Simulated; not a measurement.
# The 1T-HfO2 bilayer (AA) under a gate

How does the 1T-HfO2 bilayer (AA) take up charge from its gate?

Calculated with an electronic-structure code; plane-wave DFT, PBEsol-D3(BJ), built-in PAW, in the first sound run; inputs show where later runs differ.

### Step 1. The structure

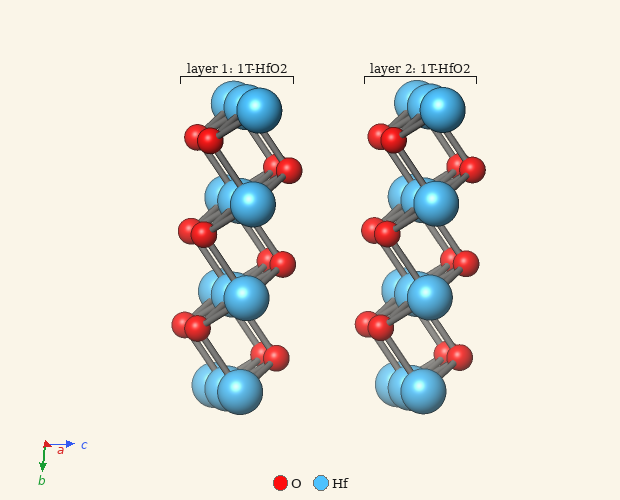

Start, viewed from the side, with the c axis across the page; oxygen red, hafnium blue. 2×3×1 cells are drawn. Some periodic images of atoms are drawn too.

The cell holds 6 atoms: 4 O and 2 Hf. Cell: a = 3.240 Å, b = 3.240 Å, c = 46.837 Å, α = 90.0°, β = 90.0°, γ = 120.0°. Regions: layer 1: 1T-HfO2, 3 atoms (2 O and 1 Hf); layer 2: 1T-HfO2, 3 atoms (2 O and 1 Hf). Vacuum lies along c.

### Step 2. Relaxing the slab

The starting cell is a guess, so the in-plane lattice and the atoms are relaxed first, with the slab cut off from its images along the normal.

input.yaml reads:

```yaml
crystal:
  lattice:
    - [3.24, 0.0, 0.0]
    - [-1.62, 2.8059223083, 0.0]
    - [0.0, 0.0, 46.8371817536]
  atoms:
    - { symbol: O, position: [0.6666666667, 0.3333333333, 0.4152683674] }
    - { symbol: Hf, position: [0.0, 0.0, 0.4421550286] }
    - { symbol: O, position: [0.3333333333, 0.6666666667, 0.4690416898] }
    - { symbol: O, position: [0.6666666667, 0.3333333333, 0.5309583102] }
    - { symbol: Hf, position: [0.0, 0.0, 0.5578449714] }
    - { symbol: O, position: [0.3333333333, 0.6666666667, 0.5847316326] }
  periodic: [true, true, false]
kpoints:
  mp_grid: { grid: [12, 12, 1] }
hamiltonian:
  xc: pbesol
  dispersion: d3bj
scf:
  occupations: { method: fermi_dirac, width: 0.05 }
  convergence: { dr2_threshold: 1.0e-09 }
relax:
  f_tol: 0.004
  max_steps: 90
  cell: {}
output:
  write_potential: true
  write_density: true
  volumetric_format: npy
```

On the command line:

```console
> dft run input.yaml --threads 4 --pin off --max-ram 6144MiB --backend cpu --events-out ev --progress --plain --runs-dir out
```

Numbers of over 12 decimals in the logs are rounded to 6 here.

Log:

```text
Warning: relax.cell: scf.convergence.dr2_threshold = 1e-9 eV is looser than the 1.86484539682e-10 eV advised for a relaxation that steers and ends on the stress (1e-10 eV for each atom of the cell: 6, times the square of relax.cell.stress_2d_tol = 0.05 N/m over 17.9 Å (the atoms' height at the walk's start and 5 Å past either face), 2.788e-2 GPa, over a crystal's default 0.05). What an SCF threshold leaves in a stress goes as its square root, and in the free energy as the threshold itself, and one threshold admits the most on a small cell: [figures from the program's tests cut] Set scf.convergence.dr2_threshold to 1.86484539682e-10 eV or tighter. [rest of the remark cut]
Engine: dft, aarch64-unknown-linux-gnu
Pseudopotentials: kind: paw
Pseudopotential: O, paw, valence charge 6, recommended cutoff 420 eV (normal), O.paw
Pseudopotential: Hf, paw, valence charge 26, recommended cutoff 420 eV (normal), Hf.paw
Functional definition: PBEsol
  exchange = pbesol_x
  correlation = pbesol_c
Crystal: 6 atoms, lattice volume = 425.806 Å³
Basis set: ecut = 420 eV, 8473 PW (Γ), exchange–correlation on 48×48×640 points (8 copies of the dense FFT grid, shifted against one another)
Bands: 46, of which v1, the nominal top of the filled ones, is band 38 counted from 1 (37 counted from 0)
Symmetry: 12 space group operations
Space group: P-3m1 (ITA 164), of the structure as read, at distance tolerance 7.5e-5 Å
k-points: 19 of 144
Non-local potential: O, projectors of the file, l = 0: 2, l = 1: 2, l = 2: 1
Non-local potential: Hf, projectors of the file, l = 0: 3, l = 1: 2, l = 2: 2, l = 3: 3
PAW form: soft (Blöchl's): semilocal exchange-correlation on the pseudo side does not see the compensation charge
PAW frozen core: O, regenerated for the run's functional, and the local potential with it (the file was generated under x = pbe(κ = 0.804, μ = 0.219515), c = pbe(β = 0.066725))
PAW frozen core: Hf, regenerated for the run's functional, and the local potential with it (the file was generated under x = pbe(κ = 0.804, μ = 0.219515), c = pbe(β = 0.066725))
PAW one-centre angular grid: O, 110 points (default); XC on 64 Gauss nodes
PAW one-centre angular grid: Hf, 590 points (default); XC on 64 Gauss nodes
Initial density: superposition of atomic densities (neutral atoms: chi_scale 0, normalization atom), corrected by the library's trained network
Initial wavefunctions: pseudopotential atomic-orbital guess
Functional: x = pbesol(κ = 0.804, μ = 0.123457), c = pbesol(β = 0.046)
SCF iter   1: F=—  HF=-33446.835325 eV  |F-HF|=—  |Δ(HF+E_count)|=         —  Δρ=8.75e-3  dr2=3.58e-1  ethr=1.77e-3  ⟨swp⟩=11.6  Hψ=5008  notcnv=0  defer=9
preconditioner: auto → Resta (q_TF=auto, 2.047 Å⁻¹)  ε∞=1.8  [insulator: Δε(μ)=2.924 eV  Ē_g=16.946 eV  σ=0.050 eV  W_gap=1.00  n_scr=30 (ndim 8)  ℏωp=15.3 eV  f_vac=0.777  D(μ)=0.00/eV (n_scr^D=0)  ε∞_Penn≈1.8  vacuum switching on, ρ_ref=2.1e-2 e/Å³]
SCF iter   2: F=—  HF=-33446.820658 eV  |F-HF|=—  |Δ(HF+E_count)|=   1.47e-2  Δρ=7.55e-3  dr2=2.63e-1  ethr=4.71e-4  ⟨swp⟩=3.9  Hψ=2095  notcnv=0  defer=49
SCF iter   3: F=—  HF=-33446.768554 eV  |F-HF|=—  |Δ(HF+E_count)|=   5.21e-2  Δρ=7.33e-4  dr2=2.52e-3  ethr=3.46e-4  ⟨swp⟩=2.9  Hψ=1769  notcnv=0  defer=49
SCF iter   4: F=—  HF=-33446.768818 eV  |F-HF|=—  |Δ(HF+E_count)|=   2.65e-4  Δρ=5.96e-4  dr2=1.88e-3  ethr=3.31e-6  ⟨swp⟩=3.9  Hψ=2285  notcnv=0  defer=49
SCF iter   5: F=—  HF=-33446.768923 eV  |F-HF|=—  |Δ(HF+E_count)|=   1.05e-4  Δρ=1.88e-4  dr2=8.84e-5  ethr=2.48e-6  ⟨swp⟩=2.8  Hψ=1098  notcnv=0  defer=49
SCF iter   6: F=—  HF=-33446.768967 eV  |F-HF|=—  |Δ(HF+E_count)|=   4.40e-5  Δρ=7.13e-5  dr2=1.14e-5  ethr=1.16e-7  ⟨swp⟩=3.3  Hψ=1941  notcnv=0  defer=49
SCF iter   7: F=—  HF=-33446.768990 eV  |F-HF|=—  |Δ(HF+E_count)|=   2.36e-5  Δρ=4.11e-5  dr2=3.98e-6  ethr=1.51e-8  ⟨swp⟩=3.3  Hψ=2073  notcnv=0  defer=49
SCF iter   8: F=—  HF=-33446.768892 eV  |F-HF|=—  |Δ(HF+E_count)|=   9.86e-5  Δρ=1.65e-5  dr2=6.97e-7  ethr=5.24e-9  ⟨swp⟩=2.8  Hψ=1755  notcnv=0  defer=49
SCF iter   9: F=—  HF=-33446.768891 eV  |F-HF|=—  |Δ(HF+E_count)|=   6.33e-7  Δρ=3.48e-6  dr2=3.97e-8  ethr=9.17e-10  ⟨swp⟩=3.1  Hψ=2007  notcnv=0  defer=49
SCF iter  10: F=—  HF=-33446.768891 eV  |F-HF|=—  |Δ(HF+E_count)|=   1.38e-8  Δρ=5.83e-7  dr2=1.36e-9  ethr=5.22e-11  ⟨swp⟩=3.4  Hψ=2112  notcnv=0  defer=49
SCF iter  11: F=-33446.768891 eV  HF=-33446.768891 eV  |F-HF|=8.00e-11  |Δ(HF+E_count)|=   1.52e-9  Δρ=1.41e-7  dr2=8.33e-11  ethr=1.32e-12  ⟨swp⟩=12.9  Hψ=7965  notcnv=0
SCF 1 converged in 11 iterations: F = -33446.768891 eV  dr2 = 8.33e-11
  greatest PAW one-centre occupation: 0.999 electrons in one spin orbital (limit 2), on the Hf atom at site 4 (counted from 0), in its partial waves of l = 3
relax step   1: F+E_penalty+E_count = -33446.76889114 eV  Δ(F+E_penalty+E_count) = +0.000e0 eV  max|allowed force component| = 4.327e0 eV/Å  Δτ_max = 0.0000 Å  P = -20.132 N/m  Ω = 425.806 Å³  fix = [c, alpha, beta]  reactions: c -0.000 N/m  (11 SCF iters, accepted)
Crystal: 6 atoms, lattice volume = 421.148 Å³
Basis set: ecut = 420 eV, 8365 PW (Γ), exchange–correlation on 48×48×640 points (8 copies of the dense FFT grid, shifted against one another)
Initial density: handed on by an earlier stage of this run
Initial wavefunctions: those handed on with the density
iter 1 solved again at ethr=1.21e-3 eV; its pass at ethr=3.10e-3 eV (dr2=9.20e-1 eV) is discarded
SCF iter   1: F=—  HF=-33449.640156 eV  |F-HF|=—  |Δ(HF+E_count)|=         —  Δρ=1.41e-2  dr2=9.44e-1  ethr=1.21e-3  ⟨swp⟩=2.3  Hψ=5906  notcnv=0
preconditioner: auto → Resta (q_TF=auto, 2.051 Å⁻¹)  ε∞=1.8  [insulator: Δε(μ)=4.358 eV  Ē_g=17.645 eV  σ=0.050 eV  W_gap=1.00  n_scr=30 (ndim 8)  ℏωp=15.4 eV  f_vac=0.787  D(μ)=0.00/eV (n_scr^D=0)  ε∞_Penn≈1.8  vacuum switching on, ρ_ref=2.3e-2 e/Å³]
SCF iter   2: F=—  HF=-33449.294209 eV  |F-HF|=—  |Δ(HF+E_count)|=   3.46e-1  Δρ=4.16e-3  dr2=1.12e-1  ethr=1.21e-3  ⟨swp⟩=4.8  Hψ=1985  notcnv=0
SCF iter   3: F=—  HF=-33449.273983 eV  |F-HF|=—  |Δ(HF+E_count)|=   2.02e-2  Δρ=3.02e-3  dr2=3.49e-2  ethr=1.47e-4  ⟨swp⟩=4.7  Hψ=2158  notcnv=0  defer=4
SCF iter   4: F=—  HF=-33449.265735 eV  |F-HF|=—  |Δ(HF+E_count)|=   8.25e-3  Δρ=8.53e-4  dr2=1.09e-3  ethr=4.59e-5  ⟨swp⟩=3.1  Hψ=1915  notcnv=0  defer=8
SCF iter   5: F=—  HF=-33449.265874 eV  |F-HF|=—  |Δ(HF+E_count)|=   1.39e-4  Δρ=2.81e-4  dr2=2.00e-4  ethr=1.44e-6  ⟨swp⟩=3.3  Hψ=2025  notcnv=0  defer=11
SCF iter   6: F=—  HF=-33449.265951 eV  |F-HF|=—  |Δ(HF+E_count)|=   7.68e-5  Δρ=1.85e-4  dr2=2.18e-4  ethr=2.63e-7  ⟨swp⟩=3.5  Hψ=1953  notcnv=0  defer=11
[...]
[... from here on, the SCF cycles and remarks between the steps are left out ...]
relax step   4: F+E_penalty+E_count = -33449.66912722 eV  Δ(F+E_penalty+E_count) = -8.260e-2 eV  max|allowed force component| = 7.009e-2 eV/Å  Δτ_max = 0.1943 Å  P = -0.950 N/m  Ω = 419.294 Å³  energy of the carried Pulay correction = +5.669e-3 eV  fix = [c, alpha, beta]  reactions: c -0.000 N/m  (12 SCF iters, accepted)
relax step   5: F+E_penalty+E_count = -33449.68383095 eV  Δ(F+E_penalty+E_count) = -1.470e-2 eV  max|allowed force component| = 8.971e-2 eV/Å  Δτ_max = 0.1968 Å  P = -0.633 N/m  Ω = 418.724 Å³  energy of the carried Pulay correction = +6.169e-3 eV  fix = [c, alpha, beta]  reactions: c -0.000 N/m  (12 SCF iters, accepted)
relax step   6: F+E_penalty+E_count = -33449.68541985 eV  Δ(F+E_penalty+E_count) = -1.589e-3 eV  max|allowed force component| = 8.431e-3 eV/Å  Δτ_max = 0.0576 Å  P = -0.049 N/m  Ω = 418.263 Å³  energy of the carried Pulay correction = +6.575e-3 eV  fix = [c, alpha, beta]  reactions: c -0.000 N/m  (10 SCF iters, accepted)
relax step   7: F+E_penalty+E_count = -33449.68590956 eV  Δ(F+E_penalty+E_count) = -4.897e-4 eV  max|allowed force component| = 8.322e-3 eV/Å  Δτ_max = 0.0187 Å  P = +0.065 N/m  Ω = 418.154 Å³  energy of the carried Pulay correction = +6.671e-3 eV  fix = [c, alpha, beta]  reactions: c +0.000 N/m  (10 SCF iters, accepted)
relax step   8: F+E_penalty+E_count = -33449.68588598 eV  Δ(F+E_penalty+E_count) = +2.358e-5 eV  max|allowed force component| = 6.491e-4 eV/Å  Δτ_max = 0.0058 Å  P = -0.002 N/m  Ω = 418.213 Å³  energy of the carried Pulay correction = +6.619e-3 eV  fix = [c, alpha, beta]  reactions: c -0.000 N/m  (8 SCF iters, accepted)
relax step   9: F+E_penalty+E_count = -33449.68003710 eV  Δ(F+E_penalty+E_count) = +5.849e-3 eV  max|allowed force component| = 1.184e-3 eV/Å  Δτ_max = 0.0000 Å  P = -0.137 N/m  Ω = 418.213 Å³  fix = [c, alpha, beta]  reactions: c -0.000 N/m  stress off target by 1.37e-1 N/m on what of the cell is left free  SCF on the basis re-selected at this cell (its energy is not comparable with the rows above)  (6 SCF iters)
relax step  10: F+E_penalty+E_count = -33449.68027429 eV  Δ(F+E_penalty+E_count) = -2.372e-4 eV  max|allowed force component| = 8.133e-4 eV/Å  Δτ_max = 0.0012 Å  P = -0.004 N/m  Ω = 417.969 Å³  energy of the carried Pulay correction = +2.141e-4 eV  fix = [c, alpha, beta]  reactions: c -0.000 N/m  (7 SCF iters, accepted)
iter 1 solved again at ethr=1.36e-7 eV; its pass at ethr=3.10e-3 eV (dr2=1.04e-4 eV) is discarded
SCF iter   1: F=—  HF=-33449.680257 eV  |F-HF|=—  |Δ(HF+E_count)|=         —  Δρ=2.30e-6  dr2=4.44e-9  ethr=1.36e-7  ⟨swp⟩=6.8  Hψ=10182  notcnv=0
eigensolver tolerance schedule: the retry pair's looser diagonalisation over-reported the residual by 23296.56 of it (diagonalisation noise at an unbounded share of the residual, at the tolerance the schedule requests for it); recorded, not acted on — ethr = c·dr2/N_el stays at c = 1.0e-1
preconditioner: auto → Resta (q_TF=auto, 2.054 Å⁻¹)  ε∞=1.8  [insulator: Δε(μ)=4.683 eV  Ē_g=17.725 eV  σ=0.050 eV  W_gap=1.00  n_scr=30 (ndim 8)  ℏωp=15.4 eV  f_vac=0.801  D(μ)=0.00/eV (n_scr^D=0)  ε∞_Penn≈1.8  vacuum switching on, ρ_ref=2.3e-2 e/Å³]
SCF iter   2: F=—  HF=-33449.680097 eV  |F-HF|=—  |Δ(HF+E_count)|=   1.61e-4  Δρ=1.05e-6  dr2=1.52e-9  ethr=5.85e-12  ⟨swp⟩=6.9  Hψ=4243  notcnv=0
SCF iter   3: F=-33449.680097 eV  HF=-33449.680097 eV  |F-HF|=7.28e-10  |Δ(HF+E_count)|=   1.05e-9  Δρ=6.08e-7  dr2=9.17e-10  ethr=1.32e-12  ⟨swp⟩=22.9  Hψ=8983  notcnv=0
SCF 11 converged in 3 iterations: F = -33449.680097 eV  dr2 = 9.17e-10
relax step  11: F+E_penalty+E_count = -33449.68009677 eV  Δ(F+E_penalty+E_count) = +1.775e-4 eV  max|allowed force component| = 7.867e-4 eV/Å  Δτ_max = 0.0000 Å  P = -0.007 N/m  Ω = 417.969 Å³  fix = [c, alpha, beta]  reactions: c -0.000 N/m  stress off target by 6.94e-3 N/m on what of the cell is left free  SCF on the basis re-selected at this cell (its energy is not comparable with the rows above)  (3 SCF iters)
basis re-selected at this cell: Δ(F+E_penalty+E_count) = +1.775e-4 eV, ΔP = -0.003 N/m vs the last step (what re-selecting the basis moved, of the pressure what is left beyond the Pulay correction that the steps carried, after the strain that the cell walked since its last selection, with what the two solves' SCF thresholds leave and, on support functions, any second-order correction that the steps lacked; it is no m [...]
WARN: The output density's exchange-correlation potential varies sharply where the density is thin. Do not read a vacuum level from v_tot or v_xc, or from such a field of the output density. On a cell that repeats whose density bears no net charge and no dipole along the vacuum's axis use v_es (v_loc + v_h of the components); under efield.dipole_correction with no amplitude use v_es + v_field, which holds any externa [...]
SCF converged after 3 iterations
Free energy (F): -33449.680097 eV
Harris-Foulkes:  -33449.680097 eV  (|F-HF|=7.28e-10)
Internal energy: -33449.680097 eV  (E = F + TS)
E sigma→0 (E₀):  -33449.680097 eV
Fermi energy:    -5.528399 eV
--- Per-component energies (eV) ---
  E_band       = -1633.788359
  E_kinetic    = 1542.285344
  E_local      = -539185.409958  (includes V_loc(G=0)·N_el)
  E_nonlocal   = -2280.798185
  E_hartree    = 268248.310893
  E_xc         = -886.047456
  E_vxc        = -904.835082  (∫ρ·V_xc dr)
  E_paw        = -14223.915618  (= ΣΔE_a)
  E_vpaw       = 2698.344186  (= ΣTr[D̂ρ^β])
  E_aug_tail   = 0.009857  (compensation charges beyond the density's cutoff)
  E_ewald      = 253334.020448
  E_disp       = -0.778755  (pairwise vdW)
  E_core_change = 2.643335  (= ΣΔE_core)
  E_smearing   = -0.000000  (= −TS)
  E_closure    = -0.000000  (closes the sum)
  Σ components = -33449.680097   (vs F -33449.680097, Δ=0.00e0)
--- Forces (eV/Å), atoms counted from 1 ---
  atom   1  O      0.00000000    -0.00000000    -0.00078671
  atom   2  Hf     0.00000000     0.00000000     0.00018643
  atom   3  O     -0.00000000     0.00000000     0.00057101
  atom   4  O      0.00000000    -0.00000000    -0.00057101
  atom   5  Hf     0.00000000    -0.00000000    -0.00018643
  atom   6  O      0.00000000     0.00000000     0.00078671
  max |Σ_I F_I| component: 9.32e-18 eV/Å
--- 2D stress c σ (N/m, compression-positive) ---
       -0.006942       0.000000      -0.000000
       -0.000000      -0.006942       0.000000
       -0.000000       0.000000      -0.000000
  P = ½ c Tr σ = -0.0069 N/m
--- Band table (eV; the first three rows and the last of 19) ---
  k-point 0: bands = [... 34 lower, -8.1631, -8.1631, -8.1210, -8.1210, -2.7850, -2.7850, -2.7335, -2.7335, ... 4 higher]
  k-point 1: bands = [... 34 lower, -8.4358, -8.2761, -8.2248, -8.1131, -2.8045, -2.7439, -2.6087, -2.5586, ... 4 higher]
  k-point 2: bands = [... 34 lower, -8.5379, -8.4721, -8.3565, -7.9898, -2.9079, -2.7742, -2.1604, -2.1146, ... 4 higher]
  k-point 18: bands = [... 34 lower, -9.0264, -9.0264, -8.6983, -8.5066, -3.0708, -2.5922, -1.4915, -1.4915, ... 4 higher]
  ° read free of the cell's end (the report's vacuum.weakly_bound_levels)
--- Relaxed structure (9 steps of the walk, 9 accepted, 2 SCFs on fresh bases) ---
  F+E_penalty+E_count = -33449.68009677 eV   max|allowed force component| = 7.867e-4 eV/Å   (the final SCF, on the basis selected at the relaxed cell)
  cell:  # Å, volume = 417.9689 Å³
    - [3.210046, 0, 0]
    - [-1.605023, 2.779982, 0]
    - [0, 0, 46.8371817536]
  atoms:
    - { symbol: O, position: [0.666667, 0.333333, 0.430439] }
    - { symbol: Hf, position: [-4.7954956753384736e-18, 0, 0.451119] }
    - { symbol: O, position: [0.333333, 0.666667, 0.471751] }
    - { symbol: O, position: [0.666667, 0.333333, 0.528249] }
    - { symbol: Hf, position: [4.795495675338474e-18, 0, 0.548881] }
    - { symbol: O, position: [0.333333, 0.666667, 0.569561] }
```

Run time: 60 s. Hardware: 4 threads of Arm Neoverse V2, shared host; peak memory 1.1 GiB; 3.9 min of CPU time.

Relaxation path:

```
step  energy less that of the first step (eV)  largest force component (eV/Å)  volume (Å³)
   1                                   0.0000                          4.3273       425.81
   2                                  -2.4969                          1.7320       421.15
   3                                  -2.8176                          0.6525       410.14
   4                                  -2.9002                          0.0701       419.29
   5                                  -2.9149                          0.0897       418.72
   6                                  -2.9165                          0.0084       418.26
   7                                  -2.9170                          0.0083       418.15
   8                                  -2.9170                          0.0006       418.21
  9*                                  -2.9111                          0.0012       418.21
  10                                  -2.9114                          0.0008       417.97
 11*                                  -2.9112                          0.0008       417.97
```

Relaxation steps marked * repeat the geometry before them on a plane-wave basis chosen anew for their cell, so energy and pressure can jump there.

Forces are held to the 12 operations that the run works with; a distortion that breaks them can't arise in this run.

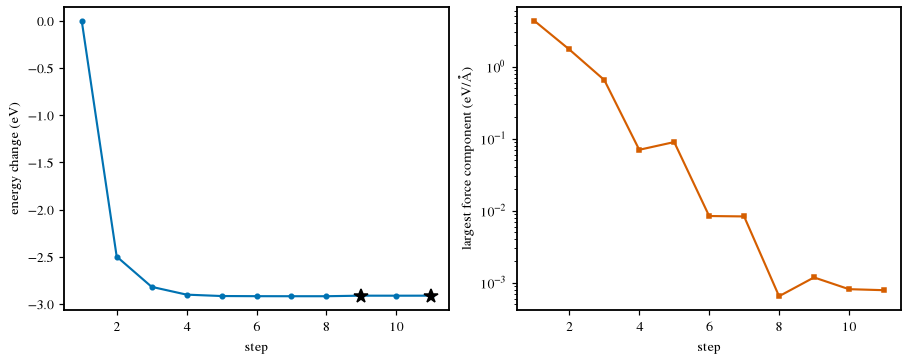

Energy and largest force along the relaxation. Stars mark steps on a basis chosen anew.

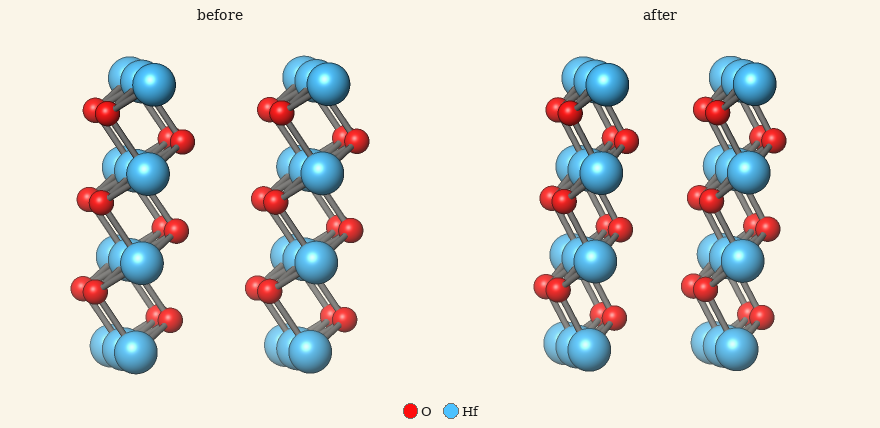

Before and after, at one scale.

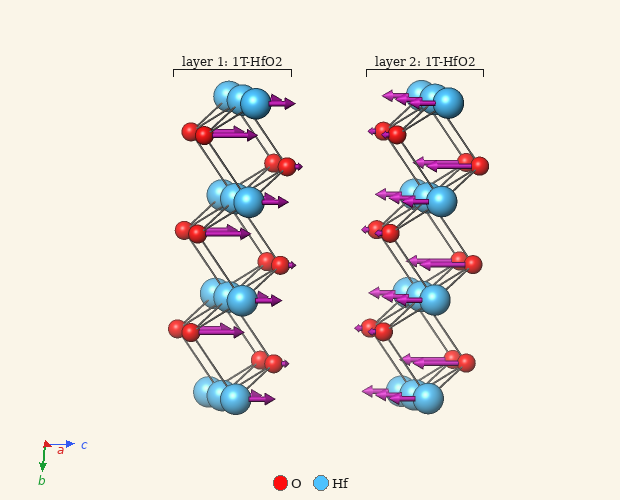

Displacements in the relaxation, exaggerated, measured against the changing cell; the longest in the cell stands for 0.71 Å. 2×3×1 cells are drawn. Some periodic images of atoms are drawn too.

```
cell as run  before  after  change
      a (Å)   3.240  3.210  -0.9 %
      b (Å)   3.240  3.210  -0.9 %
```

The atoms that moved most (Å, along periodic axes as changes of fractional coordinates times the final cell, across vacuum about the mean position):

```
atom     dx     dy      dz  length
  O1  0.000  0.000   0.711   0.711
  O6  0.000  0.000  -0.711   0.711
 Hf5  0.000  0.000  -0.420   0.420
 Hf2  0.000  0.000   0.420   0.420
  O4  0.000  0.000  -0.127   0.127
  O3  0.000  0.000   0.127   0.127
```

The relaxed structure:

```cif
data_structure
_symmetry_space_group_name_H-M 'P 1'
_symmetry_Int_Tables_number 1
_cell_length_a 3.2100
_cell_length_b 3.2100
_cell_length_c 46.8372
_cell_angle_alpha 90.000
_cell_angle_beta 90.000
_cell_angle_gamma 120.000
_cell_volume 417.97
loop_
_atom_site_label
_atom_site_type_symbol
_atom_site_fract_x
_atom_site_fract_y
_atom_site_fract_z
_atom_site_occupancy
O1 O 0.66667 0.33333 0.43044 1
Hf2 Hf 0.00000 0.00000 0.45112 1
O3 O 0.33333 0.66667 0.47175 1
O4 O 0.66667 0.33333 0.52825 1
Hf5 Hf 0.00000 0.00000 0.54888 1
O6 O 0.33333 0.66667 0.56956 1
```

This step gave:

- gap on the k-mesh: 4.683 eV

The lattice constant a goes from 3.240 to 3.210 Å.

(Part 1 of 3 ends here.)

[Logs are printed without paths, hosts, clocks, repeated set-up lines and the standing remarks that a program may print on its own settings, such as how far it seeks lower states.]

[Hosts, paths, dates, database ids (printed as entryN), source tags and the programs' standing remarks are cut or masked in the printed files.]

[Maps of the electrostatic potential energy from the program leave out the sawtooth potential of an applied field or a dipole correction, so their vacuum need not be flat; planar profiles and work functions include it.]
